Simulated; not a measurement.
# ZrC: one candidate structure, part 2 of 3

Aim: relax ZrC from this start, CrB type (Cmcm, No. 63), and see where it ends.

DFT r2SCAN, scalar-relativistic, plane waves, PAW.

## 3. Coarse relaxation

input.yaml

```yaml
crystal:
  lattice:
    - [1.704568458, -4.4975269111, 0.0]
    - [1.704568458, 4.4975269111, 0.0]
    - [0.0, 0.0, 3.3861022071]
  atoms:
    - { symbol: Zr, position: [0.854, 0.146, 0.75] }
    - { symbol: Zr, position: [0.146, 0.854, 0.25] }
    - { symbol: C, position: [0.55, 0.45, 0.75] }
    - { symbol: C, position: [0.45, 0.55, 0.25] }
basis:
  ecutwfc: 500
kpoints:
  mp_grid: { grid: [6, 6, 6] }
hamiltonian:
  xc: r2scan
scf:
  occupations: { method: gaussian, width: 0.1 }
  lower_state_search: "off"
output:
  forces: true
  stress: true
  eigenvalues: true
relax:
  adjacent_minimum: "off"
  f_tol: 0.04
  max_steps: 70
  cell: { stress_tol: 0.4 }
```

On the command line:

```
dft run input.yaml --threads 1 --pin off --max-ram 2560MiB --backend cpu --events-out ev --progress --plain --runs-dir out
```

What it wrote:

```text
Warning: RAYON_NUM_THREADS=1 ignored (pool sized by the plan → 1); use --threads N
Engine: dft, x86_64-unknown-linux-gnu
Pseudopotentials: kind: paw
Pseudopotential: Zr, paw, valence charge 12, recommended cutoff 500 eV (meta_gga), Zr.paw
Pseudopotential: C, paw, valence charge 4, recommended cutoff 500 eV (meta_gga), C.paw
Functional definition: r2SCAN
  parameter k0 = 0.174
  parameter k1 = 0.065
  parameter a1 = 4.9479
  exchange = r2scan_x(k0 = k0, k1 = k1, a1 = a1)
  correlation = r2scan_c
Crystal: 4 atoms, lattice volume = 51.918 Å³
Basis set: ecut = 500 eV, 1331 PW (Γ), exchange–correlation on 144×144×100 points (64 copies of the dense FFT grid, shifted against one another)
Bands: 20, of which v1, the nominal top of the filled ones, is band 16 counted from 1 (15 counted from 0)
Symmetry: 8 space group operations
Space group: Cmcm (ITA 63), of the structure as read, at distance tolerance 3.7e-5 Å
k-points: 52 of 216
Non-local potential: Zr, projectors of the file, l = 0: 3, l = 1: 2, l = 2: 2, l = 3: 2
Non-local potential: C, projectors of the file, l = 0: 2, l = 1: 2, l = 2: 1
PAW form: soft (Blöchl's): semilocal exchange-correlation on the pseudo side does not see the compensation charge
PAW frozen core: Zr, regenerated for the run's functional (the file was generated under x = pbe(κ = 0.804, μ = 0.2195149727645171), c = pbe(β = 0.06672455060314922))
PAW frozen core: C, regenerated for the run's functional (the file was generated under x = pbe(κ = 0.804, μ = 0.2195149727645171), c = pbe(β = 0.06672455060314922))
PAW one-centre angular grid: Zr, 590 points (default); XC on 160 Gauss nodes
PAW one-centre angular grid: C, 302 points (default); XC on 239 of its mesh's 2573 points in the sphere
Initial density: superposition of atomic densities (neutral atoms: chi_scale 0, normalization atom), corrected by the library's trained network
Initial wavefunctions: pseudopotential atomic-orbital guess
Functional: x = r2scan, c = r2scan; τ floored in thin density (d = 2e-4 eV/Å³)
SCF iter   1: F=-8893.273941 eV  HF=-8893.215687 eV  |F-HF|=5.83e-2  |Δ(HF+E_count)|=         —  Δρ=1.13e-2  dr2=9.81e-2  dr2_τ=1.29e-1  ethr=1.77e-3  ⟨swp⟩=4.2  Hψ=4669  notcnv=0
preconditioner: auto → Kerker (q_TF=auto, 2.517 Å⁻¹)  [metal: Δε(μ)=0.025 eV  Ē_g=7.814 eV  σ=0.100 eV  W_gap=0.14  n_scr=12 (ndim 8)  ℏωp=20.6 eV  f_vac=0.000  D(μ)=1.19/eV (n_scr^D=8)]
SCF iter   2: F=-8893.318833 eV  HF=-8893.333489 eV  |F-HF|=1.47e-2  |Δ(HF+E_count)|=   1.18e-1  Δρ=6.81e-3  dr2=2.80e-2  dr2_τ=8.95e-4  ethr=3.07e-4  ⟨swp⟩=2.4  Hψ=2479  notcnv=0  defer=2
SCF iter   3: F=-8893.331222 eV  HF=-8893.332814 eV  |F-HF|=1.59e-3  |Δ(HF+E_count)|=   6.75e-4  Δρ=2.05e-3  dr2=2.59e-3  dr2_τ=1.85e-4  ethr=8.76e-5  ⟨swp⟩=3.0  Hψ=2224  notcnv=0  defer=2
SCF iter   4: F=-8893.332130 eV  HF=-8893.332706 eV  |F-HF|=5.76e-4  |Δ(HF+E_count)|=   1.07e-4  Δρ=9.94e-4  dr2=9.22e-4  dr2_τ=7.69e-5  ethr=8.10e-6  ⟨swp⟩=2.0  Hψ=1658  notcnv=0  defer=2
SCF iter   5: F=-8893.332517 eV  HF=-8893.332670 eV  |F-HF|=1.53e-4  |Δ(HF+E_count)|=   3.62e-5  Δρ=5.36e-4  dr2=2.55e-4  dr2_τ=1.59e-6  ethr=2.88e-6  ⟨swp⟩=1.1  Hψ=1253  notcnv=0  defer=2
SCF iter   6: F=-8893.332647 eV  HF=-8893.332661 eV  |F-HF|=1.41e-5  |Δ(HF+E_count)|=   9.31e-6  Δρ=1.69e-4  dr2=2.44e-5  dr2_τ=1.56e-7  ethr=7.97e-7  ⟨swp⟩=2.0  Hψ=1461  notcnv=0  defer=2
SCF iter   7: F=-8893.332661 eV  HF=-8893.332662 eV  |F-HF|=4.11e-7  |Δ(HF+E_count)|=   8.70e-7  Δρ=3.30e-5  dr2=8.48e-7  dr2_τ=1.22e-8  ethr=7.62e-8  ⟨swp⟩=2.1  Hψ=1301  notcnv=0  defer=2
SCF iter   8: F=-8893.332662 eV  HF=-8893.332662 eV  |F-HF|=4.15e-9  |Δ(HF+E_count)|=   4.73e-9  Δρ=4.30e-6  dr2=1.42e-8  dr2_τ=2.04e-10  ethr=3.13e-10  ⟨swp⟩=3.4  Hψ=4152  notcnv=0
SCF 1 converged in 8 iterations: F = -8893.332662 eV  dr2 = 1.42e-8
relax step   1: F+E_penalty+E_count = -8893.33266154 eV  Δ(F+E_penalty+E_count) = +0.000e0 eV  max|allowed force component| = 1.546e0 eV/Å  Δτ_max = 0.0000 Å  P = -11.333 GPa  Ω = 51.918 Å³  (8 SCF iters, dr2 threshold 1.00e-7 eV, accepted)
Crystal: 4 atoms, lattice volume = 46.937 Å³
Basis set: ecut = 500 eV, 1207 PW (Γ), exchange–correlation on 144×144×100 points (64 copies of the dense FFT grid, shifted against one another)
Initial density: handed on by an earlier stage of this run
Initial wavefunctions: those handed on with the density
SCF iter   1: F=-8892.131872 eV  HF=-8893.009786 eV  |F-HF|=8.78e-1  |Δ(HF+E_count)|=         —  Δρ=3.58e-2  dr2=1.41e0  dr2_τ=4.76e0  ethr=3.10e-3  ⟨swp⟩=7.8  Hψ=6175  notcnv=0
preconditioner: auto → Kerker (q_TF=auto, 2.560 Å⁻¹)  [metal: Δε(μ)=0.055 eV  Ē_g=17.677 eV  σ=0.100 eV  W_gap=0.29  n_scr=12 (ndim 8)  ℏωp=28.7 eV  f_vac=0.000  D(μ)=1.52/eV (n_scr^D=8)]
SCF iter   2: F=-8892.711615 eV  HF=-8892.990013 eV  |F-HF|=2.78e-1  |Δ(HF+E_count)|=   1.98e-2  Δρ=2.05e-2  dr2=4.42e-1  dr2_τ=7.91e-3  ethr=3.10e-3  ⟨swp⟩=3.0  Hψ=2677  notcnv=0
SCF iter   3: F=-8892.902176 eV  HF=-8892.918235 eV  |F-HF|=1.61e-2  |Δ(HF+E_count)|=   7.18e-2  Δρ=6.59e-3  dr2=3.60e-2  dr2_τ=2.72e-3  ethr=1.38e-3  ⟨swp⟩=2.0  Hψ=1778  notcnv=0
SCF iter   4: F=-8892.911817 eV  HF=-8892.914870 eV  |F-HF|=3.05e-3  |Δ(HF+E_count)|=   3.36e-3  Δρ=2.60e-3  dr2=6.17e-3  dr2_τ=8.96e-4  ethr=1.13e-4  ⟨swp⟩=2.5  Hψ=2022  notcnv=0
SCF iter   5: F=-8892.914559 eV  HF=-8892.914780 eV  |F-HF|=2.22e-4  |Δ(HF+E_count)|=   8.96e-5  Δρ=1.52e-3  dr2=1.16e-3  dr2_τ=1.03e-4  ethr=1.93e-5  ⟨swp⟩=2.0  Hψ=1644  notcnv=0
SCF iter   6: F=-8892.914927 eV  HF=-8892.914921 eV  |F-HF|=6.14e-6  |Δ(HF+E_count)|=   1.41e-4  Δρ=2.01e-4  dr2=1.58e-5  dr2_τ=2.16e-6  ethr=3.61e-6  ⟨swp⟩=2.1  Hψ=1872  notcnv=0
SCF iter   7: F=-8892.914933 eV  HF=-8892.914933 eV  |F-HF|=6.57e-7  |Δ(HF+E_count)|=   1.22e-5  Δρ=7.63e-5  dr2=3.46e-6  dr2_τ=2.48e-7  ethr=4.92e-8  ⟨swp⟩=2.3  Hψ=1794  notcnv=0
SCF iter   8: F=-8892.914934 eV  HF=-8892.914934 eV  |F-HF|=2.60e-8  |Δ(HF+E_count)|=   4.15e-7  Δρ=9.84e-6  dr2=3.30e-8  dr2_τ=1.65e-9  ethr=1.25e-9  ⟨swp⟩=4.1  Hψ=5418  notcnv=0
SCF 2 converged in 8 iterations: F = -8892.914934 eV  dr2 = 3.30e-8
relax step   2: F+E_penalty+E_count = -8892.91493380 eV  Δ(F+E_penalty+E_count) = +4.177e-1 eV  max|allowed force component| = 4.781e0 eV/Å  Δτ_max = 0.1990 Å  P = +17.936 GPa  Ω = 46.937 Å³  energy of the carried Pulay correction = +3.059e-3 eV  (8 SCF iters, dr2 threshold 4.00e-7 eV, rejected (line search))
Crystal: 4 atoms, lattice volume = 49.246 Å³
Basis set: ecut = 500 eV, 1239 PW (Γ), exchange–correlation on 144×144×100 points (64 copies of the dense FFT grid, shifted against one another)
iter 1 solved again at ethr=3.00e-3 eV; its pass at ethr=3.10e-3 eV (dr2=9.61e-1 eV) is discarded
SCF iter   1: F=-8893.107181 eV  HF=-8893.186529 eV  |F-HF|=7.93e-2  |Δ(HF+E_count)|=         —  Δρ=2.76e-2  dr2=9.66e-1  dr2_τ=2.44e0  ethr=3.00e-3  ⟨swp⟩=1.0  Hψ=7436  notcnv=0
preconditioner: auto → Kerker (q_TF=auto, 2.539 Å⁻¹)  [metal: Δε(μ)=0.045 eV  Ē_g=7.849 eV  σ=0.100 eV  W_gap=0.24  n_scr=12 (ndim 8)  ℏωp=21.2 eV  f_vac=0.000  D(μ)=1.36/eV (n_scr^D=8)]
SCF iter   2: F=-8893.540494 eV  HF=-8893.704777 eV  |F-HF|=1.64e-1  |Δ(HF+E_count)|=   5.18e-1  Δρ=1.48e-2  dr2=2.66e-1  dr2_τ=5.51e-3  ethr=3.00e-3  ⟨swp⟩=2.6  Hψ=2081  notcnv=0
SCF iter   3: F=-8893.656785 eV  HF=-8893.675904 eV  |F-HF|=1.91e-2  |Δ(HF+E_count)|=   2.89e-2  Δρ=6.47e-3  dr2=3.51e-2  dr2_τ=1.24e-3  ethr=8.32e-4  ⟨swp⟩=2.1  Hψ=1979  notcnv=0  defer=2
SCF iter   4: F=-8893.664589 eV  HF=-8893.669591 eV  |F-HF|=5.00e-3  |Δ(HF+E_count)|=   6.31e-3  Δρ=3.01e-3  dr2=1.04e-2  dr2_τ=6.07e-4  ethr=1.10e-4  ⟨swp⟩=1.9  Hψ=1578  notcnv=0  defer=2
SCF iter   5: F=-8893.667480 eV  HF=-8893.668625 eV  |F-HF|=1.15e-3  |Δ(HF+E_count)|=   9.66e-4  Δρ=1.96e-3  dr2=2.60e-3  dr2_τ=8.09e-5  ethr=3.24e-5  ⟨swp⟩=2.2  Hψ=1584  notcnv=0  defer=2
SCF iter   6: F=-8893.668276 eV  HF=-8893.668343 eV  |F-HF|=6.74e-5  |Δ(HF+E_count)|=   2.82e-4  Δρ=5.32e-4  dr2=1.85e-4  dr2_τ=5.05e-6  ethr=8.12e-6  ⟨swp⟩=2.6  Hψ=1755  notcnv=0  defer=2
SCF iter   7: F=-8893.668333 eV  HF=-8893.668337 eV  |F-HF|=3.44e-6  |Δ(HF+E_count)|=   6.13e-6  Δρ=1.04e-4  dr2=7.88e-6  dr2_τ=2.80e-7  ethr=5.79e-7  ⟨swp⟩=2.3  Hψ=1743  notcnv=0  defer=2
SCF iter   8: F=-8893.668336 eV  HF=-8893.668336 eV  |F-HF|=1.95e-7  |Δ(HF+E_count)|=   1.15e-6  Δρ=2.88e-5  dr2=5.43e-7  dr2_τ=1.50e-8  ethr=2.46e-8  ⟨swp⟩=2.4  Hψ=1757  notcnv=0  defer=2
SCF iter   9: F=-8893.668336 eV  HF=-8893.668336 eV  |F-HF|=1.45e-9  |Δ(HF+E_count)|=   3.16e-8  Δρ=2.10e-6  dr2=1.60e-9  dr2_τ=1.28e-10  ethr=8.00e-12  ⟨swp⟩=4.5  Hψ=5520  notcnv=0
SCF iter  10: F=-8893.668336 eV  HF=-8893.668336 eV  |F-HF|=6.73e-11  |Δ(HF+E_count)|=   1.90e-9  Δρ=3.96e-7  dr2=5.42e-11  dr2_τ=5.56e-12  ethr=4.99e-12  ⟨swp⟩=2.4  Hψ=3816  notcnv=0
SCF 3 converged in 10 iterations: F = -8893.668336 eV  dr2 = 5.42e-11
relax step   3: F+E_penalty+E_count = -8893.66833580 eV  Δ(F+E_penalty+E_count) = -3.357e-1 eV  max|allowed force component| = 8.166e-1 eV/Å  Δτ_max = 0.0778 Å  P = -0.685 GPa  Ω = 49.246 Å³  energy of the carried Pulay correction = +1.604e-3 eV  (10 SCF iters, accepted)
[... from here on, the SCF cycles and remarks between the steps are left out ...]
relax step   4: F+E_penalty+E_count = -8893.80752470 eV  Δ(F+E_penalty+E_count) = -1.392e-1 eV  max|allowed force component| = 1.027e0 eV/Å  Δτ_max = 0.0742 Å  P = +0.378 GPa  Ω = 49.280 Å³  energy of the carried Pulay correction = +1.582e-3 eV  (6 SCF iters, dr2 threshold 4.00e-7 eV, accepted)
relax step   5: F+E_penalty+E_count = -8894.07038052 eV  Δ(F+E_penalty+E_count) = -2.629e-1 eV  max|allowed force component| = 1.689e0 eV/Å  Δτ_max = 0.1114 Å  P = +5.007 GPa  Ω = 48.701 Å³  energy of the carried Pulay correction = +1.941e-3 eV  (7 SCF iters, dr2 threshold 4.00e-7 eV, accepted)
relax step   6: F+E_penalty+E_count = -8894.65489813 eV  Δ(F+E_penalty+E_count) = -5.845e-1 eV  max|allowed force component| = 1.641e0 eV/Å  Δτ_max = 0.1782 Å  P = +4.098 GPa  Ω = 49.508 Å³  energy of the carried Pulay correction = +1.443e-3 eV  (7 SCF iters, dr2 threshold 4.00e-7 eV, accepted)
relax step   7: F+E_penalty+E_count = -8895.12059843 eV  Δ(F+E_penalty+E_count) = -4.657e-1 eV  max|allowed force component| = 7.887e-1 eV/Å  Δτ_max = 0.1948 Å  P = +4.125 GPa  Ω = 50.386 Å³  energy of the carried Pulay correction = +9.090e-4 eV  (7 SCF iters, dr2 threshold 4.00e-7 eV, accepted)
relax step   8: F+E_penalty+E_count = -8895.35006830 eV  Δ(F+E_penalty+E_count) = -2.295e-1 eV  max|allowed force component| = 4.171e-1 eV/Å  Δτ_max = 0.0428 Å  P = +2.758 GPa  Ω = 51.716 Å³  energy of the carried Pulay correction = +1.186e-4 eV  (8 SCF iters, dr2 threshold 4.00e-7 eV, accepted)
relax step   9: F+E_penalty+E_count = -8895.43394203 eV  Δ(F+E_penalty+E_count) = -8.387e-2 eV  max|allowed force component| = 6.933e-1 eV/Å  Δτ_max = 0.1048 Å  P = +1.380 GPa  Ω = 53.420 Å³  energy of the carried Pulay correction = -8.658e-4 eV  (7 SCF iters, dr2 threshold 4.00e-7 eV, accepted)
relax step  10: F+E_penalty+E_count = -8895.46887655 eV  Δ(F+E_penalty+E_count) = -3.493e-2 eV  max|allowed force component| = 8.328e-2 eV/Å  Δτ_max = 0.0364 Å  P = +1.973 GPa  Ω = 54.227 Å³  energy of the carried Pulay correction = -1.321e-3 eV  (7 SCF iters, dr2 threshold 4.00e-7 eV, accepted)
relax step  11: F+E_penalty+E_count = -8895.47600061 eV  Δ(F+E_penalty+E_count) = -7.124e-3 eV  max|allowed force component| = 1.311e-2 eV/Å  Δτ_max = 0.0102 Å  P = -0.091 GPa  Ω = 55.099 Å³  energy of the carried Pulay correction = -1.804e-3 eV  (7 SCF iters, dr2 threshold 4.00e-7 eV, accepted)
relax step  12: F+E_penalty+E_count = -8895.47642476 eV  Δ(F+E_penalty+E_count) = -4.241e-4 eV  max|allowed force component| = 6.781e-3 eV/Å  Δτ_max = 0.0060 Å  P = +0.035 GPa  Ω = 55.342 Å³  energy of the carried Pulay correction = -1.938e-3 eV  (6 SCF iters, dr2 threshold 4.00e-7 eV, accepted)
Basis set: ecut = 500 eV, 1423 PW (Γ), exchange–correlation on 160×160×100 points (64 copies of the dense FFT grid, shifted against one another)
Initial wavefunctions: pseudopotential atomic-orbital guess (no wavefunctions were taken with the density)
iter 1 solved again at ethr=7.57e-8 eV; its pass at ethr=3.10e-3 eV (dr2=2.42e-5 eV) is discarded
SCF iter   1: F=-8895.479887 eV  HF=-8895.479840 eV  |F-HF|=4.72e-5  |Δ(HF+E_count)|=         —  Δρ=4.60e-4  dr2=1.35e-5  dr2_τ=9.84e-5  ethr=7.57e-8  ⟨swp⟩=3.3  Hψ=8072  notcnv=0
preconditioner: auto → Kerker (q_TF=auto, 2.490 Å⁻¹)  [metal: Δε(μ)=0.088 eV  Ē_g=7.088 eV  σ=0.100 eV  W_gap=0.45  n_scr=14 (ndim 8)  ℏωp=20.0 eV  f_vac=0.000  D(μ)=0.57/eV (n_scr^D=2)]
SCF iter   2: F=-8895.479889 eV  HF=-8895.479878 eV  |F-HF|=1.13e-5  |Δ(HF+E_count)|=   3.78e-5  Δρ=2.45e-4  dr2=3.78e-6  dr2_τ=4.96e-6  ethr=4.22e-8  ⟨swp⟩=2.6  Hψ=2064  notcnv=0
SCF iter   3: F=-8895.479891 eV  HF=-8895.479891 eV  |F-HF|=5.47e-8  |Δ(HF+E_count)|=   1.30e-5  Δρ=1.25e-5  dr2=1.57e-8  dr2_τ=1.50e-8  ethr=1.18e-8  ⟨swp⟩=2.0  Hψ=2060  notcnv=0
SCF iter   4: F=-8895.479890 eV  HF=-8895.479890 eV  |F-HF|=5.73e-10  |Δ(HF+E_count)|=   1.20e-6  Δρ=2.62e-6  dr2=2.90e-9  dr2_τ=6.10e-10  ethr=8.00e-12  ⟨swp⟩=5.6  Hψ=4483  notcnv=0
SCF iter   5: F=-8895.479890 eV  HF=-8895.479890 eV  |F-HF|=1.53e-10  |Δ(HF+E_count)|=   1.48e-9  Δρ=8.44e-7  dr2=3.47e-10  dr2_τ=4.77e-11  ethr=8.00e-12  ⟨swp⟩=4.1  Hψ=3779  notcnv=0
SCF 13 converged in 5 iterations: F = -8895.479890 eV  dr2 = 3.47e-10
relax step  13: F+E_penalty+E_count = -8895.47988976 eV  Δ(F+E_penalty+E_count) = -3.465e-3 eV  max|allowed force component| = 6.786e-3 eV/Å  Δτ_max = 0.0000 Å  P = +0.072 GPa  Ω = 55.342 Å³  stress off target by 2.09e-1 GPa  SCF on the basis re-selected at this cell (its energy is not comparable with the rows above)  (5 SCF iters)
basis re-selected at this cell: Δ(F+E_penalty+E_count) = -3.465e-3 eV, ΔP = +0.037 GPa vs the last step (what re-selecting the basis moved, of the pressure what is left beyond the Pulay correction that the steps carried, after the strain that the cell walked since its last selection, with what the two solves' SCF thresholds leave and, on support functions, any second-order correction that the steps lacked; it is no measure of the basis error at this ecutwfc). The dense FFT grid was sized anew with the basis: this SCF ran on 40×40×25 points, the steps before it on 36×36×25, so part of this shift can come from that change (see relax.cell in the input reference). This SCF's stress stands 2.09e-1 GPa from its target on what of the cell is left free (relax.cell.stress_tol is 4.00e-1 GPa) and its largest allowed force component is 6.79e-3 eV/Å (relax.f_tol is 4.00e-2 eV/Å): within both
SCF converged after 5 iterations
Free energy (F): -8895.479890 eV
Harris-Foulkes:  -8895.479890 eV  (|F-HF|=1.53e-10)
Internal energy: -8895.477036 eV  (E = F + TS)
E sigma→0 (E₀):  -8895.478463 eV
Entropy (-TS):   -0.002854 eV (-0.714 meV/atom)
Fermi energy:    14.161100 eV
--- Per-component energies (eV) ---
  E_band       = -153.140423
  E_kinetic    = 842.204670
  E_local      = -1341.178609  (includes V_loc(G=0)·N_el)
  E_nonlocal   = 208.370086
  E_hartree    = 416.413188
  E_xc         = -408.181422
  E_vxc        = -554.941450  (∫ρ·V_xc dr)
  E_paw        = -6141.201914  (= ΣΔE_a)
  E_vpaw       = -171.838382  (= ΣTr[D̂ρ^β])
  E_aug_tail   = 0.000028  (compensation charges beyond the density's cutoff)
  E_vtau       = 31.416704  (kinetic-family band-sum trace: ∫τ·v_τ [+ j·A + Jᵃ·Aᵃ] dr)
  E_ewald      = -2471.524031
  E_core_change = -0.379031  (= ΣΔE_core)
  E_smearing   = -0.002854  (= −TS)
  E_closure    = 0.000000  (closes the sum)
  Σ components = -8895.479890   (vs F -8895.479890, Δ=0.00e0)
--- Forces (eV/Å), atoms counted from 1 ---
  atom   1  Zr     0.00000000     0.00678578     0.00000000
  atom   2  Zr     0.00000000    -0.00678578     0.00000000
  atom   3  C      0.00000000    -0.00081288     0.00000000
  atom   4  C      0.00000000     0.00081288     0.00000000
  max |Σ_I F_I| component: 7.59e-19 eV/Å
--- Stress (GPa, compression-positive) ---
        0.066157       0.000000       0.000000
        0.000000      -0.058289       0.000000
        0.000000       0.000000       0.209127
  P = ⅓ Tr σ = 0.0723 GPa (0.723 kbar)
--- Band table (eV; the first three rows and the last of 52) ---
  k-point 0: bands = ["-36.1259", "-35.9969", "-14.0000", "-13.3675", "-13.2628", "-13.2338", "-13.0983", "-13.0979", "2.1303", "3.3036", "11.1116", "12.6001", "13.4128", "13.7726", "13.8635", "14.2493", "14.4831", "14.7188", "15.4119", "15.4942"]
  k-point 1: bands = ["-36.1092", "-35.9973", "-13.9490", "-13.4939", "-13.2763", "-13.2317", "-13.2094", "-13.0914", "2.5563", "3.6481", "11.0591", "11.5053", "12.5470", "12.8414", "13.0040", "13.1010", "14.8297", "15.4358", "15.8919", "16.2833"]
  k-point 2: bands = ["-36.0693", "-36.0044", "-13.8345", "-13.7001", "-13.4760", "-13.3679", "-13.1535", "-13.0849", "3.5970", "4.3792", "9.9828", "10.6652", "11.0271", "11.6217", "11.6470", "11.9827", "16.0852", "16.5275", "17.1535", "17.5414"]
  k-point 51: bands = ["-36.0285", "-36.0285", "-13.9892", "-13.9892", "-13.2899", "-13.2899", "-13.1039", "-13.1039", "4.8375", "4.8375", "8.6991", "8.6991", "10.9452", "10.9452", "11.3164", "11.3164", "17.6146", "17.6146", "18.1449", "18.1449"]
--- Relaxed structure (12 steps of the walk, 11 accepted, 1 SCFs on fresh bases) ---
  F+E_penalty+E_count = -8895.47988976 eV   max|allowed force component| = 6.786e-3 eV/Å   (the final SCF, on the basis selected at the relaxed cell)
  cell:  # Å, volume = 55.3420 Å³
    - [1.6168764118573677, -5.104087551009194, 0.0]
    - [1.6168764118573677, 5.104087551009194, 0.0]
    - [0.0, 0.0, 3.3529740005275492]
  atoms:
    - { symbol: Zr, position: [0.8611928712523416, 0.1388071287476585, 0.7499999999999999] }
    - { symbol: Zr, position: [0.1388071287476585, 0.8611928712523416, 0.24999999999999997] }
    - { symbol: C, position: [0.6407912188260055, 0.3592087811739947, 0.7499999999999999] }
    - { symbol: C, position: [0.3592087811739947, 0.6407912188260055, 0.24999999999999997] }
```

Run time: 64 s. Hardware: 1 thread of Intel Xeon 6975P-C (Granite Rapids), shared host; peak memory 0.59 GiB.

Step by step:

```csv
step,E - E(step 1) (eV/cell),largest force component (eV/Å),pressure (GPa),volume (Å³)
1,0.0000,1.5456,-11.33,51.92
2,0.4177,4.7810,17.94,46.94
3,-0.3357,0.8166,-0.68,49.25
4,-0.4749,1.0268,0.38,49.28
5,-0.7377,1.6886,5.01,48.70
6,-1.3222,1.6406,4.10,49.51
7,-1.7879,0.7887,4.13,50.39
8,-2.0174,0.4171,2.76,51.72
9,-2.1013,0.6933,1.38,53.42
10,-2.1362,0.0833,1.97,54.23
11,-2.1433,0.0131,-0.09,55.10
12,-2.1438,0.0068,0.04,55.34
13,-2.1472,0.0068,0.07,55.34
```

Step 1 is the start. Step 13 repeats the geometry before it on a plane-wave basis chosen anew for that cell, so its energy need not be comparable with the rows above. Step 2 was tried and not accepted.

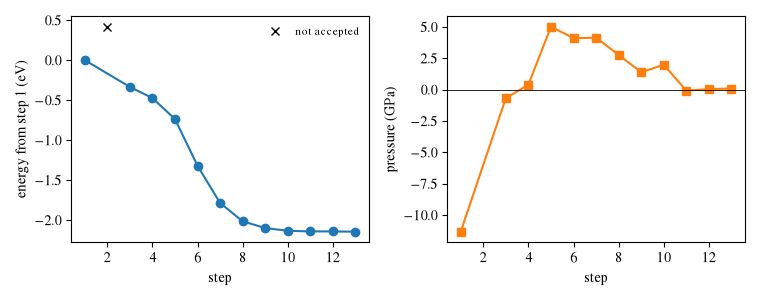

Energy and pressure along the relaxation.

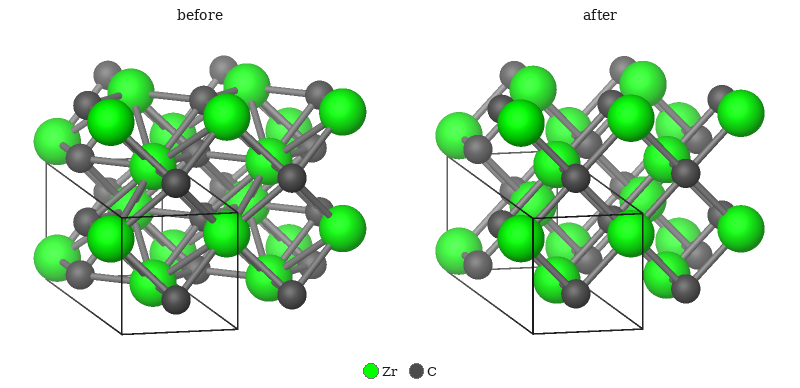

Before and after, at one scale.

Lengths and angles in the start's conventional setting:

|  | before | after | change |
| --- | --- | --- | --- |
| a (Å) | 3.409 | 3.234 | -5.1 % |
| b (Å) | 8.995 | 10.208 | +13.5 % |
| c (Å) | 3.386 | 3.353 | -1.0 % |
| volume (Å³/atom) | 12.98 | 13.84 | +6.6 % |
| shortest distance (Å) | 1.917 | 2.250 | +17.4 % |
| space group (0.01 Å) | Cmcm | Cmcm | same |

Forces and stress were held to the start's 8 operations: a distortion of lower symmetry was not tested.

[end of part 2 of 3]
